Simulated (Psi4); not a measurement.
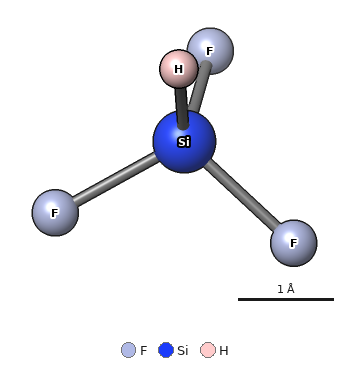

**Figure 1.** The structure as given in the input (ball-and-stick view, seen at a tilt).

**Field calculation of SiHF₃**

System: SiHF₃.
Method: CISD/6-31G**, RHF, in an applied electric field (Psi4 1.11).

The run did not end well. The geometry comes from this level: PBE0-D4/def2-TZVP.

### Input (f3hsi.py)
```python
import psi4

psi4.set_memory('1600 MB')
psi4.set_num_threads(1)
psi4.set_output_file('run.log', False)

molecule = psi4.geometry("""
F     -0.447100    -0.082200     1.491300
Si     0.040700     0.001700    -0.001800
F     -0.597100     1.281400    -0.657200
F     -0.495900    -1.263300    -0.767200
H      1.499400     0.062400    -0.065100
symmetry c1
no_reorient
no_com
""")

psi4.set_options({
    'basis': '6-31G**',
    'scf_type': 'df',
    'freeze_core': True,
    'perturb_h': True,
    'perturb_with': 'dipole',
    'perturb_dipole': [-0.005, 0.0, 0.0],
    'maxiter': 2,
})

e_tot, wfn = psi4.energy('cisd', molecule=molecule, return_wfn=True)
print(f'total energy {e_tot:.8f} hartree = {e_tot * 27.211386:.5f} eV')
```

Run on 1 thread of AMD EPYC (Zen 3), 24 GiB of memory available, shared host.

Run as:
```bash
python f3hsi.py
```

### The program's output
```
h
    h
    h

    -----------------------------------------------------------------------

    Memory:     1.5 GiB
    Threads:    1
                ecpint, einsums, f̶o̶r̶t̶e̶, gauxc, gcp, g̶d̶m̶a̶, geometric, g̶p̶u̶_̶d̶f̶c̶c̶,
                i̶n̶t̶e̶g̶r̶a̶t̶o̶r̶x̶x̶, i̶p̶i̶, libefp, m̶d̶i̶, m̶p̶2̶d̶, m̶r̶c̶c̶, ooo,
                o̶p̶e̶n̶f̶e̶r̶m̶i̶o̶n̶p̶s̶i̶4̶, pcmsolver, p̶s̶i̶4̶f̶o̶c̶k̶c̶i̶, p̶s̶i̶x̶a̶s̶,
                p̶y̶e̶i̶n̶s̶u̶m̶s̶, r̶e̶s̶p̶, s̶i̶m̶i̶n̶t̶, s̶n̶s̶m̶p̶2̶,
                v̶2̶r̶d̶m̶_̶c̶a̶s̶s̶c̶f̶

   => Loading Basis Set <=

    Name: 6-31G**
    Role: ORBITAL
    Keyword: BASIS

         ---------------------------------------------------------
                                   SCF
                              RHF Reference
                        1 Threads,   1525 MiB Core
         ---------------------------------------------------------

  ==> Geometry <==

    Molecular point group: c1
    Full point group: C1

    Geometry (in Angstrom), charge = 0, multiplicity = 1:

       Center              X                  Y                   Z               Mass
    ------------   -----------------  -----------------  -----------------  -----------------
         F           -0.447100000000    -0.082200000000     1.491300000000    18.998403162730
         SI           0.040700000000     0.001700000000    -0.001800000000    27.976926534650
         F           -0.597100000000     1.281400000000    -0.657200000000    18.998403162730
         F           -0.495900000000    -1.263300000000    -0.767200000000    18.998403162730
         H            1.499400000000     0.062400000000    -0.065100000000     1.007825032230

  Running in c1 symmetry.

  Rotational constants: A =      0.21307  B =      0.21305  C =      0.13655 [cm^-1]
  Rotational constants: A =   6387.54285  B =   6387.21643  C =   4093.74178 [MHz]
  Nuclear repulsion =  188.519265820434725

  Charge       = 0
  Multiplicity = 1
  Electrons    = 42
  Nalpha       = 21
  Nbeta        = 21

  ==> Algorithm <==

  SCF Algorithm Type is DF.
  DIIS enabled.
  MOM disabled.
  Fractional occupation disabled.
  Guess Type is SAD.
  Energy threshold   = 1.00e-08
  Density threshold  = 1.00e-08
  Integral threshold = 1.00e-12

  ==> Primary Basis <==

  Basis Set: 6-31G**
    Blend: 6-31G**
    Number of shells: 29
    Number of basis functions: 69
    Number of Cartesian functions: 69
    Spherical Harmonics?: false
    Max angular momentum: 2

   => Loading Basis Set <=

    Name: (6-31G** AUX)
    Role: JKFIT
    Keyword: DF_BASIS_SCF

  ==> Integral Setup <==

  DFHelper Memory: AOs need 0.016 GiB; user supplied 1.118 GiB.
  SCF_SUBTYPE=INCORE selected. In-core MEM_DF algorithm will be used.
  Using in-core AOs.

  ==> MemDFJK: Density-Fitted J/K Matrices <==

    J tasked:                   Yes
    K tasked:                   Yes
    wK tasked:                   No
    Memory [MiB]:              1144
    Algorithm:                 Core
    Schwarz Cutoff:           1E-12
    Mask sparsity (%):       0.3361
    Fitting Condition:        1E-10

   => Auxiliary Basis Set <=

  Basis Set: (6-31G** AUX)
    Blend: CC-PVDZ-JKFIT
    Number of shells: 117
    Number of basis functions: 398
    Number of Cartesian functions: 398
    Spherical Harmonics?: false
    Max angular momentum: 3

  Perturbing V by -0.005000 mu(x).
  Minimum eigenvalue in the overlap matrix is 5.4882398015E-03.
  Reciprocal condition number of the overlap matrix is 9.9577321709E-04.
    Using symmetric orthogonalization.

  ==> Pre-Iterations <==

  SCF Guess: Superposition of Atomic Densities via on-the-fly atomic UHF (no occupation information).

   -------------------------
    Irrep   Nso     Nmo
   -------------------------
     A         69      69
   -------------------------
    Total      69      69
   -------------------------

  ==> Iterations <==

                           Total Energy        Delta E     RMS |[F,P]|

   @DF-RHF iter SAD:  -587.00728609495627   -5.87007e+02   0.00000e+00
   @DF-RHF iter   1:  -587.94779315646656   -9.40507e-01   6.65730e-03 DIIS/ADIIS
   @DF-RHF iter   2:  -587.99984500204050   -5.20518e-02   4.03685e-03 DIIS/ADIIS

PsiException: Could not converge SCF iterations in 2 iterations.

  Failed to converge.
```

### Standard output
```
Traceback (most recent call last):
  [frames left out]
psi4.driver.p4util.exceptions.SCFConvergenceError: Could not converge SCF iterations in 2 iterations.
```

### What the run reported

- outcome: not converged
- wall time: 1.9 s
- peak memory: 0.2 GiB

Some settings of this run were drawn to be unusual or wrong (maxiter set to 2). The run did not converge: “psi4.driver.p4util.exceptions.SCFConvergenceError: Could not converge SCF iterations in 2 iterations.” Its last values are not results.
